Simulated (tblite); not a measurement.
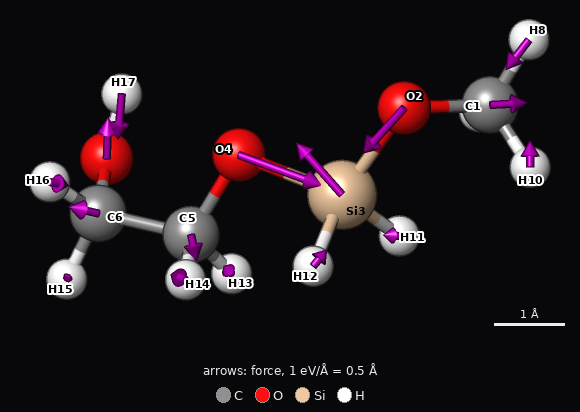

Starting geometry of C$_{3}$H$_{10}$O$_{3}$Si with the computed forces as purple arrows. The picture is a ball-and-stick view, seen at a tilt.

Computed with GFN2-xTB geometry optimisation, gas phase (tblite 0.8.0). 

Q: Is this structure relaxed? If not, where do the atoms go?

A: It isn't relaxed: the largest force vector, on an O atom, is 2.81 eV/Å. The final displacements have little in common with the starting forces (cosine between the two patterns 0.24). Over 127 geometry steps the energy falls by 25.6 kcal/mol. An H atom moves most after the best rigid fit: 1.06 Å. Largest moves by element: H 1.06 Å, O 0.89 Å, Si 0.55 Å, C 0.32 Å. Near-neighbour distances that change, for instance: O–Si 1.747 → 1.612 Å, O–Si 1.682 → 1.611 Å, C–H 1.124 → 1.090 Å, H–O 1.000 → 0.966 Å. Bond angles that change, for instance: Si–O–C 105.0° → 125.8°, C–O–Si 108.9° → 125.8°, O–Si–O 111.6° → 99.0°. Among other motions, groups turn about O–Si by about 60°, C–O by about 20°. The run took 0.63 s on 1 thread of Arm Neoverse V2 (shared host).
